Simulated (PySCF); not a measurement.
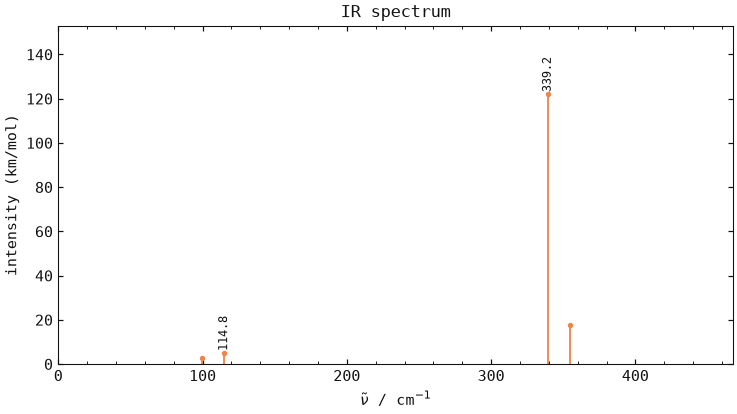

IR spectrum of BiCl₃, singlet, at a minimum, with Bi as the central atom. Unscaled harmonic wavenumbers and double-harmonic intensities, PBE0/def2-SVP (ECP) with PySCF 2.14.0, isolated molecule. Structures are the lowest points that the searches found. Degenerate modes count as one line, with their intensities summed.

Question: What symmetry does the computed molecule have?

Answer: The calculation gave C3v. Its 6 modes give 4 distinct wavenumbers, 4 with an intensity of 0.05 km/mol or more.
```csv
cm⁻¹,km/mol,symmetry
99.6,2.7,e (×2)
114.8,5.1,a1
339.2,122.2,e (×2)
354.5,17.5,a1
```

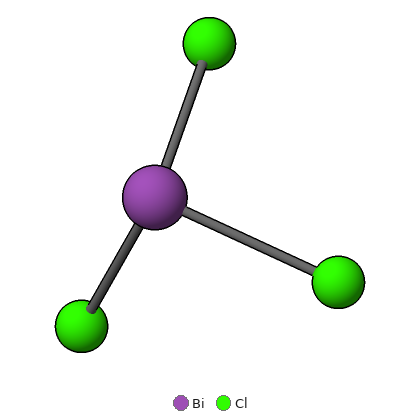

Caveats: spin-orbit coupling is left out, and with Bi it can shift these values; double-zeta basis on some or all atoms.

Timing: one of the runs behind this, made with PySCF (4 atoms in its input), took 30 s (wall time) on 2 threads of Arm Neoverse N1. The host was shared with other jobs, which can slow a run.
